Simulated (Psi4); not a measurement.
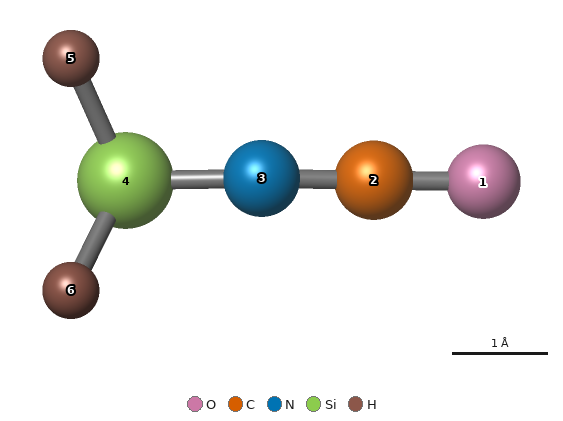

*The structure as given in the input (ball-and-stick view, seen on its broad side; atoms are numbered from 1 in the order of the input).*

Run report: CH2NOSi, single-point calculation

- system: CH2NOSi, multiplicity 2, SMILES O=C=N[SiH2]
- method: M06-2X/def2-SVP, UKS (Psi4 1.11)

## Input (ch2nosi.in)
```
memory 1600 MB

molecule molecule1 {
  0 2
  O      0.954764    -1.894229     1.437231
  C      0.513564    -1.046329     0.772231
  N      0.081364    -0.153429     0.106031
  Si    -0.683300     0.591600    -0.875300
  H      0.261300     1.214200    -1.839100
  H     -1.490500     1.618700    -0.166800
  units angstrom
  symmetry c1
}

set globals {
  basis     def2-SVP
  reference uks
}

set reference uhf
set stability_analysis follow
set max_attempts 5
energy('scf')
set reference uks
set stability_analysis none
set guess read
set guess_mix false

energy('m06-2x')
```

Launched with:
```bash
psi4 ch2nosi.in ch2nosi.out -n 1
```

## Output
```
Psi4 1.11 release

   => Loading Basis Set <=

    Name: DEF2-SVP
    Role: ORBITAL
    Keyword: BASIS

         ---------------------------------------------------------
                                   SCF
                              UHF Reference
                        1 Threads,   1525 MiB Core
         ---------------------------------------------------------

  ==> Geometry <==

    Molecular point group: c1
    Full point group: C1

    Geometry (in Angstrom), charge = 0, multiplicity = 2:

       Center              X                  Y                   Z               Mass
    ------------   -----------------  -----------------  -----------------  -----------------
         O            0.923953985694    -1.538679082934     1.336799519527    15.994914619570
         C            0.482753985694    -0.690779082934     0.671799519527    12.000000000000
         N            0.050553985694     0.202120917066     0.005599519527    14.003074004430
         SI          -0.714110014306     0.947149917066    -0.975731480473    27.976926534650
         H            0.230489985694     1.569749917066    -1.939531480473     1.007825032230
         H           -1.521310014306     1.974249917066    -0.267231480473     1.007825032230

  Running in c1 symmetry.

  Rotational constants: A =      3.89547  B =      0.09900  C =      0.09800 [cm^-1]
  Rotational constants: A = 116783.21588  B =   2967.99174  C =   2937.82039 [MHz]
  Nuclear repulsion =  138.448009586059698

  Charge       = 0
  Multiplicity = 2
  Electrons    = 37
  Nalpha       = 19
  Nbeta        = 18

  ==> Algorithm <==

  SCF Algorithm Type is DF.
  DIIS enabled.
  MOM disabled.
  Fractional occupation disabled.
  Guess Type is SAD.
  Energy threshold   = 1.00e-06
  Density threshold  = 1.00e-06
  Integral threshold = 1.00e-12

  ==> Primary Basis <==

  Basis Set: DEF2-SVP
    Blend: DEF2-SVP
    Number of shells: 32
    Number of basis functions: 70
    Number of Cartesian functions: 74
    Spherical Harmonics?: true
    Max angular momentum: 2

   => Loading Basis Set <=

    Name: (DEF2-SVP AUX)
    Role: JKFIT
    Keyword: DF_BASIS_SCF

  ==> Integral Setup <==

  DFHelper Memory: AOs need 0.016 GiB; user supplied 1.118 GiB.
  SCF_SUBTYPE=INCORE selected. In-core MEM_DF algorithm will be used.
  Using in-core AOs.

  ==> MemDFJK: Density-Fitted J/K Matrices <==

    J tasked:                   Yes
    K tasked:                   Yes
    wK tasked:                   No
    Memory [MiB]:              1144
    Algorithm:                 Core
    Schwarz Cutoff:           1E-12
    Mask sparsity (%):       4.4082
    Fitting Condition:        1E-10

   => Auxiliary Basis Set <=

  Basis Set: (DEF2-SVP AUX)
    Blend: DEF2-UNIVERSAL-JKFIT
    Number of shells: 125
    Number of basis functions: 393
    Number of Cartesian functions: 470
    Spherical Harmonics?: true
    Max angular momentum: 4

  Minimum eigenvalue in the overlap matrix is 3.0085977546E-03.
  Reciprocal condition number of the overlap matrix is 6.7294565231E-04.
    Using symmetric orthogonalization.

  ==> Pre-Iterations <==

  SCF Guess: Superposition of Atomic Densities via on-the-fly atomic UHF (no occupation information).

   -------------------------
    Irrep   Nso     Nmo
   -------------------------
     A         70      70
   -------------------------
    Total      70      70
   -------------------------

  ==> Iterations <==

                           Total Energy        Delta E     RMS |[F,P]|

   @DF-UHF iter SAD:  -456.51568788606221   -4.56516e+02   0.00000e+00
   @DF-UHF iter   1:  -456.88396453988815   -3.68277e-01   6.96937e-03 DIIS/ADIIS
   @DF-UHF iter   2:  -456.95357986486221   -6.96153e-02   4.31287e-03 DIIS/ADIIS
   @DF-UHF iter   3:  -456.98960278726923   -3.60229e-02   6.21765e-04 DIIS/ADIIS
   @DF-UHF iter   4:  -456.99173485663249   -2.13207e-03   2.14480e-04 DIIS/ADIIS
   @DF-UHF iter   5:  -456.99200369235274   -2.68836e-04   9.88348e-05 DIIS
   @DF-UHF iter   6:  -456.99207212099174   -6.84286e-05   4.41889e-05 DIIS
   @DF-UHF iter   7:  -456.99208690074704   -1.47798e-05   1.75372e-05 DIIS
   @DF-UHF iter   8:  -456.99209100363629   -4.10289e-06   8.36993e-06 DIIS
   @DF-UHF iter   9:  -456.99209205277174   -1.04914e-06   3.64452e-06 DIIS
   @DF-UHF iter  10:  -456.99209225687480   -2.04103e-07   1.33042e-06 DIIS
   @DF-UHF iter  11:  -456.99209228116592   -2.42911e-08   4.45370e-07 DIIS
  Energy and wave function converged.

    Wavefunction stable under totally symmetric rotations.
    Lowest totally symmetric eigenvalue: 0.134808
    Lowest UHF->UHF stability eigenvalues:
       A 0.134808

    Stability analysis over.

  ==> Post-Iterations <==

   @Spin Contamination Metric:   6.462298320E-03
   @S^2 Expected:                7.500000000E-01
   @S^2 Observed:                7.564622983E-01
   @S   Expected:                5.000000000E-01
   @S   Observed:                5.000000000E-01

    Orbital Energies [Eh]
    ---------------------

    Alpha Occupied:

       1A    -68.762266     2A    -20.639515     3A    -15.585482
       4A    -11.447542     5A     -6.145135     6A     -4.260846
       7A     -4.254823     8A     -4.249397     9A     -1.482875
      10A     -1.294173    11A     -0.912766    12A     -0.751981
      13A     -0.694453    14A     -0.688708    15A     -0.609757
      16A     -0.547358    17A     -0.531527    18A     -0.441572
      19A     -0.309859

    Alpha Virtual:

      20A      0.148463    21A      0.158548    22A      0.165550
      23A      0.234519    24A      0.246625    25A      0.282832
      26A      0.318159    27A      0.456713    28A      0.506885
      29A      0.516193    30A      0.597071    31A      0.604325
      32A      0.628347    33A      0.699232    34A      0.710563
      35A      0.722326    36A      0.750790    37A      0.818209
      38A      0.903693    39A      0.965476    40A      1.095506
      41A      1.126569    42A      1.166175    43A      1.179029
      44A      1.330252    45A      1.364311    46A      1.374626
      47A      1.490514    48A      1.609193    49A      1.701367
      50A      1.764238    51A      1.770601    52A      1.781067
      53A      1.824612    54A      1.883707    55A      1.969739
      56A      1.983812    57A      2.006099    58A      2.328263
      59A      2.395631    60A      2.549126    61A      2.610640
      62A      2.935473    63A      2.937149    64A      2.982488
      65A      2.983013    66A      3.121052    67A      3.756093
      68A      3.803412    69A      3.864150    70A      4.235212

    Beta Occupied:

       1A    -68.756855     2A    -20.636726     3A    -15.586003
       4A    -11.446247     5A     -6.136995     6A     -4.253156
       7A     -4.245998     8A     -4.239024     9A     -1.477633
      10A     -1.289228    11A     -0.901475    12A     -0.747659
      13A     -0.686815    14A     -0.677181    15A     -0.579282
      16A     -0.542196    17A     -0.507429    18A     -0.433446

    Beta Virtual:

      19A      0.059649    20A      0.166086    21A      0.171442
      22A      0.191775    23A      0.254251    24A      0.263187
      25A      0.299508    26A      0.330377    27A      0.460740
      28A      0.527405    29A      0.575516    30A      0.615666
      31A      0.621438    32A      0.635657    33A      0.723206
      34A      0.742430    35A      0.742452    36A      0.764825
      37A      0.828081    38A      0.938030    39A      0.970505
      40A      1.101468    41A      1.130126    42A      1.166902
      43A      1.185310    44A      1.335768    45A      1.365589
      46A      1.380749    47A      1.494512    48A      1.618543
      49A      1.706986    50A      1.769389    51A      1.775912
      52A      1.788488    53A      1.827981    54A      1.887921
      55A      1.975880    56A      1.988951    57A      2.013449
      58A      2.333243    59A      2.398218    60A      2.550272
      61A      2.613963    62A      2.936359    63A      2.941065
      64A      2.989048    65A      2.989696    66A      3.123051
      67A      3.759393    68A      3.804416    69A      3.867129
      70A      4.236792

    Final Occupation by Irrep:
              A
    DOCC [    18 ]
    SOCC [     1 ]
    NA   [    19 ]
    NB   [    18 ]

  @DF-UHF Final Energy:  -456.99209228116592

   => Energetics <=

    Nuclear Repulsion Energy =            138.4480095860596975
    One-Electron Energy =                -904.1268316818059247
    Two-Electron Energy =                 308.6867298145803034
    Total Energy =                       -456.9920922811659239

  UHF NO Occupations:
  HONO-2 :   17  A 1.9994851
  HONO-1 :   18  A 1.9974817
  HONO-0 :   19  A 1.0000000
  LUNO+0 :   20  A 0.0025183
  LUNO+1 :   21  A 0.0005149
  LUNO+2 :   22  A 0.0000705
  LUNO+3 :   23  A 0.0000618

Computation Completed

Properties will be evaluated at   0.000000,   0.000000,   0.000000 [a0]

Properties computed using the SCF density matrix

 Multipole Moments:

 ------------------------------------------------------------------------------------
     Multipole            Electronic (a.u.)      Nuclear  (a.u.)        Total (a.u.)
 ------------------------------------------------------------------------------------

 L = 1.  Multiply by 2.5417464519 to convert [e a0] to [Debye]
 Dipole X            :          1.1103045           -1.2213801           -0.1110756
 Dipole Y            :         -3.3368428            3.3350603           -0.0017825
 Dipole Z            :          1.9679933           -2.0836381           -0.1156448
 Magnitude           :                                                    0.1603580

 ------------------------------------------------------------------------------------

	total time  =          3 seconds =       0.05 minutes

   => Loading Basis Set <=

    Name: DEF2-SVP
    Role: ORBITAL
    Keyword: BASIS

         ---------------------------------------------------------
                                   SCF
                              UKS Reference
                        1 Threads,   1525 MiB Core
         ---------------------------------------------------------

  ==> Geometry <==

    Molecular point group: c1
    Full point group: C1

    Geometry (in Angstrom), charge = 0, multiplicity = 2:

       Center              X                  Y                   Z               Mass
    ------------   -----------------  -----------------  -----------------  -----------------
         O            0.923953985694    -1.538679082934     1.336799519527    15.994914619570
         C            0.482753985694    -0.690779082934     0.671799519527    12.000000000000
         N            0.050553985694     0.202120917066     0.005599519527    14.003074004430
         SI          -0.714110014306     0.947149917066    -0.975731480473    27.976926534650
         H            0.230489985694     1.569749917066    -1.939531480473     1.007825032230
         H           -1.521310014306     1.974249917066    -0.267231480473     1.007825032230

  Running in c1 symmetry.

  Rotational constants: A =      3.89547  B =      0.09900  C =      0.09800 [cm^-1]
  Rotational constants: A = 116783.21588  B =   2967.99174  C =   2937.82039 [MHz]
  Nuclear repulsion =  138.448009586059698

  Charge       = 0
  Multiplicity = 2
  Electrons    = 37
  Nalpha       = 19
  Nbeta        = 18

  ==> Algorithm <==

  SCF Algorithm Type is DF.
  DIIS enabled.
  MOM disabled.
  Fractional occupation disabled.
  Guess Type is READ.
  Energy threshold   = 1.00e-06
  Density threshold  = 1.00e-06
  Integral threshold = 1.00e-12

  ==> Primary Basis <==

  Basis Set: DEF2-SVP
    Blend: DEF2-SVP
    Number of shells: 32
    Number of basis functions: 70
    Number of Cartesian functions: 74
    Spherical Harmonics?: true
    Max angular momentum: 2

  ==> DFT Potential <==

   => LibXC <=

    Version 7.1.2

   => Composite Functional: M06-2X <=

    Deriv               =              1
    GGA                 =           TRUE
    Meta                =           TRUE

    Exchange Hybrid     =           TRUE
    MP2 Hybrid          =          FALSE

   => Exchange Functionals <=

    1.0000   XC_HYB_MGGA_X_M06_2X

   => Exact (HF) Exchange <=

    0.5400               HF

   => Correlation Functionals <=

    1.0000   XC_MGGA_C_M06_2X

   => LibXC Density Thresholds  <==

    XC_MGGA_C_M06_2X:  1.00E-12
    XC_HYB_MGGA_X_M06_2X:  1.00E-15

   => Molecular Quadrature <=

    Radial Scheme          =       TREUTLER
    Pruning Scheme         =           NONE
    Nuclear Scheme         =       TREUTLER

    Blocking Scheme        =         OCTREE
    BS radius alpha        =              1
    Pruning alpha          =              1
    Radial Points          =             75
    Spherical Points       =            302
    Total Points           =         129730
    Total Blocks           =           1035
    Max Points             =            256
    Max Functions          =             69
    Weights Tolerance      =       1.00E-15

   => Loading Basis Set <=

    Name: (DEF2-SVP AUX)
    Role: JKFIT
    Keyword: DF_BASIS_SCF

   => Loading Basis Set <=

    Name: DEF2-SVP
    Role: ORBITAL
    Keyword: BASIS

  Reading orbitals from file scr/ch2nosi.molecule1.4102387.180.npy, no projection.

  ==> Integral Setup <==

  DFHelper Memory: AOs need 0.016 GiB; user supplied 0.596 GiB.
  SCF_SUBTYPE=INCORE selected. In-core MEM_DF algorithm will be used.
  Using in-core AOs.

  ==> MemDFJK: Density-Fitted J/K Matrices <==

    J tasked:                   Yes
    K tasked:                   Yes
    wK tasked:                   No
    Memory [MiB]:               610
    Algorithm:                 Core
    Schwarz Cutoff:           1E-12
    Mask sparsity (%):       4.4082
    Fitting Condition:        1E-10

   => Auxiliary Basis Set <=

  Basis Set: (DEF2-SVP AUX)
    Blend: DEF2-UNIVERSAL-JKFIT
    Number of shells: 125
    Number of basis functions: 393
    Number of Cartesian functions: 470
    Spherical Harmonics?: true
    Max angular momentum: 4

  Cached 100.0% of DFT collocation blocks in 0.521 [GiB].

  Minimum eigenvalue in the overlap matrix is 3.0085977546E-03.
  Reciprocal condition number of the overlap matrix is 6.7294565231E-04.
    Using symmetric orthogonalization.

  ==> Pre-Iterations <==

  SCF Guess: Orbitals guess was supplied from a previous computation.

   -------------------------------------------------------
    Irrep   Nso     Nmo     Nalpha   Nbeta   Ndocc  Nsocc
   -------------------------------------------------------
     A         70      70      19      18      18       1
   -------------------------------------------------------
    Total      70      70      19      18      18       1
   -------------------------------------------------------

  ==> Iterations <==

                           Total Energy        Delta E     RMS |[F,P]|

   @DF-UKS iter   0:  -458.37666729454423   -4.58377e+02   2.35973e-03
   @DF-UKS iter   1:  -458.39047909523538   -1.38118e-02   1.07161e-03 DIIS/ADIIS
   @DF-UKS iter   2:  -458.39011460055565    3.64495e-04   1.18723e-03 DIIS/ADIIS
   @DF-UKS iter   3:  -458.39276753888856   -2.65294e-03   2.30919e-04 DIIS/ADIIS
   @DF-UKS iter   4:  -458.39285755117686   -9.00123e-05   9.23150e-05 DIIS
   @DF-UKS iter   5:  -458.39287802722686   -2.04760e-05   3.07725e-05 DIIS
   @DF-UKS iter   6:  -458.39288148371855   -3.45649e-06   6.34890e-06 DIIS
   @DF-UKS iter   7:  -458.39288185307601   -3.69357e-07   2.70191e-06 DIIS
   @DF-UKS iter   8:  -458.39288193603409   -8.29581e-08   8.13063e-07 DIIS
  Energy and wave function converged.

  ==> Post-Iterations <==

   Electrons on quadrature grid:
      Nalpha   =   19.0000007821 ; deviation = 7.821e-07
      Nbeta    =   17.9999996597 ; deviation = -3.403e-07
      Ntotal   =   37.0000004418 ; deviation = 4.418e-07

   @Spin Contamination Metric:   3.755188024E-03
   @S^2 Expected:                7.500000000E-01
   @S^2 Observed:                7.537551880E-01
   @S   Expected:                5.000000000E-01
   @S   Observed:                5.000000000E-01

    Orbital Energies [Eh]
    ---------------------

    Alpha Occupied:

       1A    -67.016107     2A    -19.707846     3A    -14.782942
       4A    -10.726118     5A     -5.567090     6A     -3.883534
       7A     -3.879480     8A     -3.875269     9A     -1.244305
      10A     -1.077446    11A     -0.767935    12A     -0.613277
      13A     -0.585530    14A     -0.583266    15A     -0.507573
      16A     -0.458312    17A     -0.440950    18A     -0.365179
      19A     -0.240854

    Alpha Virtual:

      20A      0.050673    21A      0.057284    22A      0.069989
      23A      0.143967    24A      0.145647    25A      0.185516
      26A      0.221867    27A      0.343235    28A      0.384642
      29A      0.401061    30A      0.466228    31A      0.471723
      32A      0.481065    33A      0.546118    34A      0.564191
      35A      0.572894    36A      0.583032    37A      0.658421
      38A      0.730537    39A      0.800612    40A      0.909634
      41A      0.931086    42A      0.987898    43A      0.996574
      44A      1.109491    45A      1.159219    46A      1.160301
      47A      1.278150    48A      1.365745    49A      1.493777
      50A      1.550881    51A      1.560577    52A      1.568495
      53A      1.600474    54A      1.662959    55A      1.735893
      56A      1.751929    57A      1.776243    58A      2.030820
      59A      2.104525    60A      2.272354    61A      2.317014
      62A      2.628601    63A      2.632483    64A      2.693015
      65A      2.693037    66A      2.802518    67A      3.403920
      68A      3.461547    69A      3.509533    70A      3.847235

    Beta Occupied:

       1A    -67.011547     2A    -19.706402     3A    -14.783018
       4A    -10.725664     5A     -5.563762     6A     -3.879382
       7A     -3.873538     8A     -3.870655     9A     -1.240830
      10A     -1.073859    11A     -0.759287    12A     -0.609720
      13A     -0.580942    14A     -0.575590    15A     -0.489972
      16A     -0.453394    17A     -0.422662    18A     -0.360670

    Beta Virtual:

      19A     -0.061787    20A      0.057866    21A      0.062349
      22A      0.074328    23A      0.145431    24A      0.149027
      25A      0.189009    26A      0.208509    27A      0.339789
      28A      0.380706    29A      0.414459    30A      0.472124
      31A      0.482664    32A      0.483830    33A      0.566019
      34A      0.571579    35A      0.577550    36A      0.593929
      37A      0.656664    38A      0.759927    39A      0.800233
      40A      0.916174    41A      0.930409    42A      0.995452
      43A      0.997587    44A      1.113511    45A      1.159498
      46A      1.163945    47A      1.281820    48A      1.373709
      49A      1.500746    50A      1.558054    51A      1.565099
      52A      1.574723    53A      1.603557    54A      1.667373
      55A      1.743160    56A      1.757727    57A      1.782008
      58A      2.047573    59A      2.117706    60A      2.276136
      61A      2.328459    62A      2.630833    63A      2.636946
      64A      2.696632    65A      2.696714    66A      2.805937
      67A      3.407137    68A      3.463184    69A      3.512636
      70A      3.849000

    Final Occupation by Irrep:
              A
    DOCC [    18 ]
    SOCC [     1 ]
    NA   [    19 ]
    NB   [    18 ]

  @DF-UKS Final Energy:  -458.39288193603409

   => Energetics <=

    Nuclear Repulsion Energy =            138.4480095860596975
    One-Electron Energy =                -904.7085780735581011
    Two-Electron Energy =                 328.2266520063408279
    DFT Exchange-Correlation Energy =     -20.3589654548765360
    Empirical Dispersion Energy =           0.0000000000000000
    VV10 Nonlocal Energy =                  0.0000000000000000
    Total Energy =                       -458.3928819360340867

  UHF NO Occupations:
  HONO-2 :   17  A 1.9997923
  HONO-1 :   18  A 1.9985400
  HONO-0 :   19  A 1.0000000
  LUNO+0 :   20  A 0.0014600
  LUNO+1 :   21  A 0.0002077
  LUNO+2 :   22  A 0.0001184
  LUNO+3 :   23  A 0.0000403

Computation Completed

Properties will be evaluated at   0.000000,   0.000000,   0.000000 [a0]

Properties computed using the SCF density matrix

 Multipole Moments:

 ------------------------------------------------------------------------------------
     Multipole            Electronic (a.u.)      Nuclear  (a.u.)        Total (a.u.)
 ------------------------------------------------------------------------------------

 L = 1.  Multiply by 2.5417464519 to convert [e a0] to [Debye]
 Dipole X            :          1.1066901           -1.2213801           -0.1146900
 Dipole Y            :         -3.3038112            3.3350603            0.0312491
 Dipole Z            :          1.9561861           -2.0836381           -0.1274520
 Magnitude           :                                                    0.1742823

 ------------------------------------------------------------------------------------

	total time  =          8 seconds =       0.13 minutes

    Psi4 run time: 0:00:11.22
```

## Key numbers

| quantity | value |
| --- | --- |
| outcome | converged |
| total energy | −458.392882 hartree |
| basis functions | 70 |
| ⟨S²⟩ | 0.754 |
| dipole moment | 0.44 D |
| hardware | 1 thread of Intel Xeon @ 2.50GHz (Skylake/Cascade Lake), 176 GiB of memory available, shared host |
| wall time | 13 s |
| peak memory | 0.76 GiB |
